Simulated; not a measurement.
# SnSe2/SnSe2 (1T bilayer): the gap up the ladder of methods

Wanted: a ladder of band gaps for SnSe2/SnSe2 (1T bilayer), cheapest first.

Program: an electronic-structure code. Level of theory: density functionals, hybrids and G0W0, plane waves, PAW. Results are calculated unless marked as measured.

## 1. The starting structure

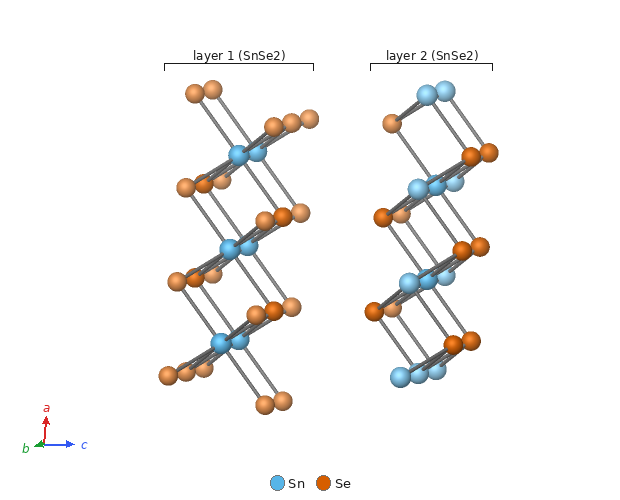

The cell as given, from the side, with the c axis across the page (tin blue, selenium orange). 2×1×1 cells are drawn. Some periodic images of atoms are drawn too.

The cell holds 6 atoms: 2 Sn and 4 Se. Its edges and angles: a = 3.823 Å, b = 3.823 Å, c = 43.300 Å, α = 90.0°, β = 90.0°, γ = 120.0°. Regions: layer 1 (SnSe2), 3 atoms (1 Sn and 2 Se); layer 2 (SnSe2), 3 atoms (1 Sn and 2 Se). Vacuum lies along c.

As a file:

```cif
data_structure
_symmetry_space_group_name_H-M 'P 1'
_symmetry_Int_Tables_number 1
_cell_length_a 3.8231
_cell_length_b 3.8231
_cell_length_c 43.3000
_cell_angle_alpha 90.000
_cell_angle_beta 90.000
_cell_angle_gamma 120.000
_cell_volume 548.10
loop_
_atom_site_label
_atom_site_type_symbol
_atom_site_fract_x
_atom_site_fract_y
_atom_site_fract_z
_atom_site_occupancy
Sn1 Sn 0.00000 0.00000 0.42076 1
Se2 Se 0.33333 0.66667 0.45774 1
Se3 Se 0.66667 0.33333 0.38379 1
Sn4 Sn 0.66667 0.33333 0.57924 1
Se5 Se 0.00000 0.00000 0.61621 1
Se6 Se 0.33333 0.66667 0.54226 1
```

The structure was relaxed with PBE-D3(BJ). At the settings of the band run the largest force is still 0.09 eV/Å. The runs that relaxed it are not among those shown. The Coulomb interaction is cut off across the vacuum.

## 2. PBE on the 6×6×1 mesh

Levels along a band path, at the cheap level, show where the edges lie and whether the meshes to come will hold them.

This step: DFT, PBE, plane waves, PAW; PAW set soft_1.

The input, input.yaml:

```yaml
crystal:
  lattice:
    - [3.8231287535, 0.0, 0.0]
    - [-1.9115643767, 3.3109266225, 0.0]
    - [0.0, 0.0, 43.3]
  atoms:
    - { symbol: Sn, position: [0.0, 0.0, 0.4207572842] }
    - { symbol: Se, position: [0.3333333333, 0.6666666667, 0.4577396926] }
    - { symbol: Se, position: [0.6666666667, 0.3333333333, 0.383790764] }
    - { symbol: Sn, position: [0.6666666667, 0.3333333333, 0.5792427158] }
    - { symbol: Se, position: [0.0, 0.0, 0.616209236] }
    - { symbol: Se, position: [0.3333333333, 0.6666666667, 0.5422603074] }
  periodic: [true, true, false]
kpoints:
  mp_grid: { grid: [6, 6, 1] }
  band_path:
    path:
      - [0, 0, 0]
      - [0.5, 0, 0]
      - [0.3333333333333, 0.3333333333333, 0]
      - [0, 0, 0]
    npoints: 10
hamiltonian:
  xc: pbe
  pseudopotentials: { kind: paw, paw: { folder: soft_1 } }
scf:
  occupations: { method: fermi_dirac, width: 0.02 }
  n_extra_bands: 6
output:
  eigenvalues: true
  forces: true
  stress: true
  write_density: true
  write_potential: true
  elf: true
  volumetric_format: npy
```

Run with:

```bash
> dft run input.yaml --threads 4 --pin off --max-ram 17510MiB --backend cpu --events-out ev --progress --plain --runs-dir out
```

Numbers of over 12 decimals in the logs are rounded to 6 here.

Output:

```text
scf.n_extra_bands = 6 over 46 filled bands (N_el = 92.0): the run solves 52 bands
Engine: dft, x86_64-unknown-linux-gnu
Pseudopotentials: kind: paw
Pseudopotential: Sn, paw, valence charge 14, recommended cutoff 420 eV (normal), soft_1/Sn.paw
Pseudopotential: Se, paw, valence charge 16, recommended cutoff 420 eV (normal), soft_1/Se.paw
Functional definition: PBE
  parameter kappa = 0.804
  parameter beta = 0.066725
  exchange = pbe_x(kappa = kappa, mu = beta*pi^2/3)
  correlation = pbe_c(beta = beta)
Crystal: 6 atoms, lattice volume = 548.096 Å³
Basis set: ecut = 420 eV, 10681 PW (Γ), exchange–correlation on 54×54×600 points (8 copies of the dense FFT grid, shifted against one another)
Bands: 52, of which v1, the nominal top of the filled ones, is band 46 counted from 1 (45 counted from 0)
Symmetry: 12 space group operations
Space group: P-3m1 (ITA 164), of the structure as read, at distance tolerance 8.2e-5 Å
k-points: 7 of 36
Non-local potential: Sn, projectors of the file, l = 0: 2, l = 1: 2, l = 2: 2, l = 3: 1
Non-local potential: Se, projectors of the file, l = 0: 2, l = 1: 2, l = 2: 3, l = 3: 1
PAW form: soft (Blöchl's): semilocal exchange-correlation on the pseudo side does not see the compensation charge
PAW one-centre angular grid: Sn, 590 points (default); XC on 64 Gauss nodes
PAW one-centre angular grid: Se, 590 points (default); XC on 64 Gauss nodes
Initial density: superposition of atomic densities (neutral atoms: chi_scale 0, normalization atom)
Initial wavefunctions: pseudopotential atomic-orbital guess
Functional: x = pbe(κ = 0.804, μ = 0.219515), c = pbe(β = 0.066725)
iter 1 solved again at ethr=2.23e-3 eV; its pass at ethr=3.10e-3 eV (dr2=2.06e0 eV) is discarded
SCF iter   1: F=—  HF=-33927.456320 eV  |F-HF|=—  |Δ(HF+E_count)|=         —  Δρ=1.59e-2  dr2=2.07e0  ethr=2.23e-3  ⟨swp⟩=1.7  Hψ=2350  notcnv=0
preconditioner: auto → Resta (q_TF=auto, 2.026 Å⁻¹)  ε∞=1.6  [insulator: Δε(μ)=1.008 eV  Ē_g=14.669 eV  σ=0.020 eV  W_gap=1.00  n_scr=80 (ndim 8)  ℏωp=11.4 eV  f_vac=0.687  D(μ)=0.00/eV (n_scr^D=0)  ε∞_Penn≈1.6  vacuum switching on, ρ_ref=1.6e-2 e/Å³]
SCF iter   2: F=—  HF=-33926.930634 eV  |F-HF|=—  |Δ(HF+E_count)|=   5.26e-1  Δρ=6.96e-3  dr2=2.77e-1  ethr=2.23e-3  ⟨swp⟩=4.1  Hψ=670  notcnv=0
SCF iter   3: F=—  HF=-33926.898701 eV  |F-HF|=—  |Δ(HF+E_count)|=   3.19e-2  Δρ=3.57e-3  dr2=6.23e-2  ethr=3.01e-4  ⟨swp⟩=3.9  Hψ=649  notcnv=0  defer=10
SCF iter   4: F=—  HF=-33926.899872 eV  |F-HF|=—  |Δ(HF+E_count)|=   1.17e-3  Δρ=1.07e-3  dr2=3.73e-2  ethr=6.78e-5  ⟨swp⟩=3.7  Hψ=602  notcnv=0  defer=10
SCF iter   5: F=—  HF=-33926.901654 eV  |F-HF|=—  |Δ(HF+E_count)|=   1.78e-3  Δρ=9.28e-4  dr2=4.94e-2  ethr=4.06e-5  ⟨swp⟩=3.7  Hψ=534  notcnv=0  defer=10
SCF iter   6: F=—  HF=-33926.897707 eV  |F-HF|=—  |Δ(HF+E_count)|=   3.95e-3  Δρ=3.81e-4  dr2=6.82e-3  ethr=4.06e-5  ⟨swp⟩=3.0  Hψ=470  notcnv=0  defer=10
SCF iter   7: F=—  HF=-33926.897053 eV  |F-HF|=—  |Δ(HF+E_count)|=   6.54e-4  Δρ=1.06e-4  dr2=5.08e-4  ethr=7.42e-6  ⟨swp⟩=2.6  Hψ=543  notcnv=0  defer=10
SCF iter   8: F=—  HF=-33926.897033 eV  |F-HF|=—  |Δ(HF+E_count)|=   2.04e-5  Δρ=1.78e-5  dr2=1.62e-6  ethr=5.52e-7  ⟨swp⟩=2.7  Hψ=448  notcnv=0  defer=10
SCF iter   9: F=—  HF=-33926.896998 eV  |F-HF|=—  |Δ(HF+E_count)|=   3.45e-5  Δρ=8.69e-6  dr2=3.36e-7  ethr=1.77e-9  ⟨swp⟩=4.3  Hψ=863  notcnv=0  defer=10
SCF iter  10: F=—  HF=-33926.896999 eV  |F-HF|=—  |Δ(HF+E_count)|=   1.83e-7  Δρ=7.08e-6  dr2=5.48e-7  ethr=1.09e-10  ⟨swp⟩=23.7  Hψ=4246  notcnv=0
SCF iter  11: F=-33926.896998 eV  HF=-33926.896998 eV  |F-HF|=2.77e-8  |Δ(HF+E_count)|=   1.92e-7  Δρ=1.69e-6  dr2=2.87e-8  ethr=1.09e-10  ⟨swp⟩=10.9  Hψ=3162  notcnv=0
SCF 1 converged in 11 iterations: F = -33926.896998 eV  dr2 = 2.87e-8
[...]
NSCF: frozen V_eff on 31 k-points
SCF converged after 11 iterations
Free energy (F): -33926.896998 eV
Harris-Foulkes:  -33926.896998 eV  (|F-HF|=2.77e-8)
Internal energy: -33926.896998 eV  (E = F + TS)
E sigma→0 (E₀):  -33926.896998 eV
Fermi energy:    -5.581851 eV
--- Per-component energies (eV) ---
  E_band       = -2998.043404
  E_kinetic    = 778.865436
  E_local      = -410742.197480  (includes V_loc(G=0)·N_el)
  E_nonlocal   = -1127.300182
  E_hartree    = 205009.315140
  E_xc         = -590.347028
  E_vxc        = -519.880121  (∫ρ·V_xc dr)
  E_paw        = -17263.526159  (= ΣΔE_a)
  E_vpaw       = -1406.196627  (= ΣTr[D̂ρ^β])
  E_aug_tail   = -0.000947  (compensation charges beyond the density's cutoff)
  E_ewald      = 190008.294222
  E_smearing   = -0.000000  (= −TS)
  E_closure    = 0.000000  (closes the sum)
  Σ components = -33926.896998   (vs F -33926.896998, Δ=0.00e0)
--- Forces (eV/Å), atoms counted from 1 ---
  atom   1  Sn     0.00000000     0.00000000    -0.03707000
  atom   2  Se     0.00000000     0.00000000     0.00031780
  atom   3  Se     0.00000000    -0.00000000    -0.09066456
  atom   4  Sn    -0.00000000    -0.00000000     0.03707000
  atom   5  Se     0.00000000     0.00000000     0.09066456
  atom   6  Se    -0.00000000    -0.00000000    -0.00031780
  max |Σ_I F_I| component: 1.07e-17 eV/Å
--- 2D stress c σ (N/m, compression-positive) ---
        2.271504      -0.000000       0.000000
        0.000000       2.271504       0.000000
        0.000000       0.000000       0.000000
  P = ½ c Tr σ = 2.2715 N/m
--- Band table (eV; the first three rows and the last of 7) ---
  k-point 0: bands = [... 42 lower, -6.0586, -6.0586, -6.0090, -6.0090, -4.5687, -4.0183, -2.8716, -2.7919, ... 2 higher]
  k-point 1: bands = [... 42 lower, -7.0613, -6.5913, -6.0077, -5.9466, -3.8217, -3.5979, -2.1827, -1.9205, ... 2 higher]
  k-point 2: bands = [... 42 lower, -6.9981, -6.4507, -6.2268, -6.1555, -4.7375, -4.6190, -1.9459, -1.5799, ... 2 higher]
  k-point 6: bands = [... 42 lower, -7.1961, -6.8601, -6.8601, -6.5247, -4.1952, -4.1952, -1.0353, -0.8112, ... 2 higher]
```

Run time: 6.4 s. Hardware: 4 threads of AMD EPYC 9R14 (Zen 4), shared host; peak memory 1.3 GiB.

This step gave:

```
filled bands                    : 46
gap                             : 0.7041 eV
valence top at                  : k = (0.100, 0.000, 0.000)
conduction bottom at            : M
least direct gap                : 1.046 eV
cell height                     : 43.3 Å
thickness between outer atoms   : 10.06 Å
ionisation potential (top face) : 5.936 eV
electron affinity (top face)    : 5.232 eV
```

The gap is indirect, with the least direct gap 0.34 eV higher.

## 3. PBE+SOC on the 6×6×1 mesh

Spin-orbit coupling can split or shift the edges; a non-collinear run measures by how much.

This step: DFT, PBE with spin-orbit coupling, plane waves, PAW; PAW set soft_1.

input.yaml, the sections that differ from step 2:

```yaml
kpoints:
  mp_grid: { grid: [6, 6, 1] }
  band_path:
    path:
      - [0.0, 0.0, 0.0]
      - [0.5, 0.0, 0.0]
      - [0.3333333333, 0.3333333333, 0.0]
      - [0.1, 0.0, 0.0]
    npoints: 1
hamiltonian:
  xc: pbe
  pseudopotentials: { kind: paw_fr, paw: { folder: soft_1 } }
scf:
  occupations: { method: fermi_dirac, width: 0.02 }
  n_extra_bands: 12
magnetization:
  noncollinear: true
  spin_orbit: true
# crystal, output: as in step 2
```

Output:

```text
[...]
non-collinear run that drives no moment, with spin-orbit: no starting moment large enough to seed its density (crystal.atoms[].spin), no starting occupations that ask for one, no magnetisation constraint and no magnetic field, so the semilocal B_xc is pinned to zero
Crystal: 6 atoms, lattice volume = 548.096 Å³
Basis set: ecut = 420 eV, 10681 PW (Γ), exchange–correlation on 54×54×600 points (8 copies of the dense FFT grid, shifted against one another)
Bands: 104, of which v1, the nominal top of the filled ones, is band 92 counted from 1 (91 counted from 0)
Symmetry: 12 space group operations + 12 with time reversal
[...]
k-points: 7 of 36
Projection manifold: j_resolved (fully-relativistic pseudo-atomic orbitals)
[...]
atom   2  Se     0.00000000     0.00000000     0.00583582
  atom   3  Se     0.00000000    -0.00000000    -0.09597544
  atom   4  Sn    -0.00000000    -0.00000000     0.03687895
  atom   5  Se     0.00000000     0.00000000     0.09597544
  atom   6  Se    -0.00000000    -0.00000000    -0.00583582
  max |Σ_I F_I| component: 1.73e-17 eV/Å
--- 2D stress c σ (N/m, compression-positive) ---
        2.325242      -0.000000       0.000000
       -0.000000       2.325242       0.000000
        0.000000       0.000000       0.000000
  P = ½ c Tr σ = 2.3252 N/m
--- Band table (eV; the first three rows and the last of 7) ---
  k-point 0: bands = [... 88 lower, -5.9216, -5.9216, -5.8715, -5.8715, -4.5509, -4.5509, -4.0018, -4.0018, ... 8 higher]
  k-point 1: bands = [... 88 lower, -5.9913, -5.9913, -5.9343, -5.9343, -3.8139, -3.8139, -3.5948, -3.5948, ... 8 higher]
  k-point 2: bands = [... 88 lower, -6.1817, -6.1817, -6.1383, -6.1383, -4.7254, -4.7254, -4.6083, -4.6083, ... 8 higher]
  k-point 6: bands = [... 88 lower, -6.8226, -6.8226, -6.5214, -6.5214, -4.1887, -4.1887, -4.1880, -4.1880, ... 8 higher]
[key lines of the parts left out:]
SCF converged after 11 iterations
Magnetization: |M| = 0.0000 μB,  M = (+0.0000, +0.0000, +0.0000) μB
Free energy (F): -33931.843105 eV
Fermi energy:    -5.550235 eV
```

Wall time 31 s (4 threads); peak memory 3.4 GiB; 2 min of CPU time.

Numbers from this step:

```yaml
gap: 0.6587 eV
valence_top_at: Γ
conduction_bottom_at: M
least_direct_gap: 1.047 eV
cell_height: 43.3 Å
thickness_between_outer_atoms: 10.06 Å
ionisation_potential_top_face: 5.871 eV
electron_affinity_top_face: 5.213 eV
```

The gap stands −0.05 eV against PBE.

## 4. HSE06 on the 6×6×1 mesh

HSE06 mixes in a quarter of exact exchange at short range. Exchange couples all pairs of k points, which makes a full band path dear, so levels are read on the mesh and at chosen points.

This step: DFT, HSE06, plane waves, PAW; PAW set soft_1.

input.yaml, the sections that differ from step 3:

```yaml
hamiltonian:
  xc: hse06
  pseudopotentials: { kind: paw, paw: { folder: soft_1 } }
scf:
  occupations: { method: fixed }
  n_extra_bands: 6
output:
  eigenvalues: true
# crystal, kpoints: as in step 3
# magnetization: removed
```

Output:

```text
[...]
davidson cushion auto → on  (no smearing: the cushion is to keep the highest requested band from converging to the state above it; pin scf.eigensolver.cushion to override)
Crystal: 6 atoms, lattice volume = 548.096 Å³
Basis set: ecut = 420 eV, 10681 PW (Γ)
Bands: 52, of which v1, the nominal top of the filled ones, is band 46 counted from 1 (45 counted from 0)
Symmetry: 12 space group operations
[...]
k-points: 7 of 36
[...]
k-point 0: bands = [... 42 lower, -6.6081, -6.6081, -6.5548, -6.5548, -4.3731, -3.8021, -2.6079, -2.5225, ... 2 higher]
  k-point 1: bands = [... 42 lower, -7.7231, -7.2199, -6.5537, -6.4885, -3.6072, -3.3709, -1.8900, -1.6025, ... 2 higher]
  k-point 2: bands = [... 42 lower, -7.6658, -7.0690, -6.7950, -6.7190, -4.6067, -4.4748, -1.6379, -1.2497, ... 2 higher]
  k-point 6: bands = [... 42 lower, -7.8685, -7.5055, -7.5055, -7.1321, -4.0032, -4.0032, -0.6692, -0.4409, ... 2 higher]
  the weakly bound empty levels are not read free of the cell's end (exact_exchange)
[key lines of the parts left out:]
Free energy (F): -33941.130443 eV
Fermi energy:    -6.488517 eV
```

Wall time 2.7 min (4 threads); peak memory 9.4 GiB.

This step gave:

```yaml
gap: 1.309 eV
valence_top_at: k = (0.100, 0.000, 0.000)
conduction_bottom_at: M
least_direct_gap: 1.688 eV
ionisation_potential_top_face: 6.478 eV
electron_affinity_top_face: 5.168 eV
```

The gap stands +0.61 eV against PBE.

## 5. G0W0@PBE, 6×6×1 mesh, 808 empty bands, screening to 75 eV, PAW set soft_1 files

G0W0 replaces the xc potential by the self-energy, built once from these orbitals. Only a window of levels is corrected, while the sums run over the empty bands that the input names. This step takes PAW set soft_1 files.

This step: G0W0 on PBE, plane waves, PAW; PAW set soft_1.

Changes to input.yaml since step 4:

```diff
@@ -15,11 +15,4 @@
   mp_grid: { grid: [6, 6, 1] }
-  band_path:
-    path:
-      - [0.0, 0.0, 0.0]
-      - [0.5, 0.0, 0.0]
-      - [0.3333333333, 0.3333333333, 0.0]
-      - [0.1, 0.0, 0.0]
-    npoints: 1
 hamiltonian:
-  xc: hse06
+  xc: pbe
   pseudopotentials: { kind: paw, paw: { folder: soft_1 } }
@@ -27,4 +20,8 @@
   occupations: { method: fixed }
-  n_extra_bands: 6
-output:
-  eigenvalues: true
+  convergence: { dr2_threshold: 1.0e-10 }
+gw:
+  n_empty_bands: 808
+  ecut_chi: 75.0
+  qp_bands: [v2, c2]
+  qp_kpoints: band_edges
+  screening: { model: contour_deformation }
```

Output:

```text
[...]
Crystal: 6 atoms, lattice volume = 548.096 Å³
Basis set: ecut = 420 eV, 10681 PW (Γ)
Bands: 56, of which v1, the nominal top of the filled ones, is band 46 counted from 1 (45 counted from 0)
Symmetry: 12 space group operations
[...]
k-points: 7 of 36
[...]
2    48     -4.6189   -10.7905    -2.9878   -14.1878  0.7421    -4.2045    -4.2093  root
[...]
5    45     -6.6830   -16.9469     2.0062   -14.4628  0.6984    -7.1725    -7.1609  root
     5    46     -6.3307   -17.1235     1.8194   -14.8507  0.7116    -6.7930    -6.7841  root
     5    47     -4.3703   -11.3892    -2.8958   -14.7037  0.7345    -3.9467    -3.9516  root
     5    48     -4.2780   -11.4335    -3.0156   -14.8989  0.7318    -3.8216    -3.8282  root
[key lines of the parts left out:]
SCF converged after 13 iterations
Free energy (F): -33926.896973 eV
Fermi energy:    -5.946477 eV
```

The job ended after 8.8 min (4 threads; peak memory 8 GiB).

This step gave:

* bands summed: 854
* plane waves in the screening matrix: 823
* G0W0 gap on the mesh: 1.449 eV
* k of the valence top: 0, 0.1667, 0
* k of the conduction bottom: 0, -0.5, 0
* starting gap on the mesh: 0.7147 eV
* least direct G0W0 gap on the computed points: 1.807 eV

The gap on the mesh goes from 0.71 eV to 1.45 eV, a correction of +0.73 eV. Between the two edge states, bare exchange in place of the xc potential would open the gap by 4.94 eV, and correlation takes back 4.20 eV.

## 6. Gap and cost by level

Times are wall times on 4 threads of AMD EPYC 9R14 (Zen 4), shared host, good to a factor of about two. G0W0 rows are gaps on the mesh, lowered by the amount that the mesh misses the start's edges, a rough step that assumes the same correction there, and left as they are where G0W0 moved an edge. Each GW time includes its own self-consistent start, and the row with a band path holds that path's cost.

```tsv
level	mesh	empty bands, cutoff	gap (eV)	least direct gap (eV)	time
PBE	6×6×1	-	0.70	1.05	6.4 s
PBE+SOC	6×6×1	-	0.66	1.05	31 s
HSE06	6×6×1	-	1.31	1.69	2.7 min
G0W0@PBE	6×6×1	808, 75 eV	1.44	-	8.8 min
```

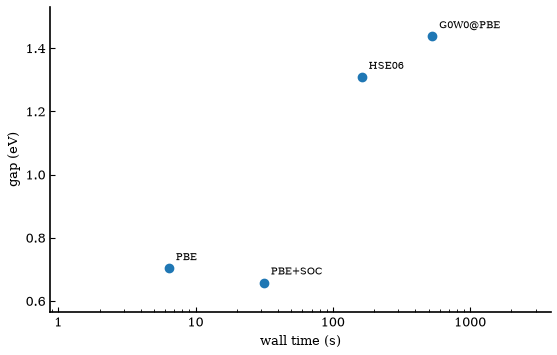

Gap against wall time for each level.

## 7. What came out

```json
{"PBE": "0.70 eV", "PBE+SOC": "0.66 eV", "HSE06": "1.31 eV", "G0W0@PBE": "1.44 eV (854 bands)", "how G0W0 is read": "gap on the mesh, lowered by the amount that the mesh misses the start's edges, a rough step that assumes the same correction there", "known limits": "not at the basis limit; coarse mesh for a sheet; no spin-orbit coupling"}
```

What this shows: The lowest rung within 0.25 eV of G0W0@PBE is HSE06 (1.31 eV). Of the functionals, HSE06 lies nearest G0W0@PBE (−0.13 eV), at 0.31 times its time. Spin-orbit coupling changes the PBE gap by −0.05 eV; only rows marked SOC hold it. Bands and cutoff are finite, so the gap is not at the basis limit. The miss can reach some tenths of an eV and take either sign; the mesh is an error of its own. The mesh in the plane is coarse for a sheet; gap and any exciton binding can still move on denser ones.

[Paths, hosts, dates, memory and timing lines, banners, echoed tables and standing remarks are left out of the program output.]

[Logs are printed without paths, hosts, clocks, repeated set-up lines and the standing remarks that a program may print on its own settings, such as how far it seeks lower states.]

[Runs of the session that timed out or met a known fault of the program may be left out.]

[Cells called generated may have been cut or substituted from an entry of the Crystallography Open Database or the Materials Project.]

[Hosts, paths, dates, database ids (printed as entryN), source tags and the programs' standing remarks are cut or masked in the printed files.]
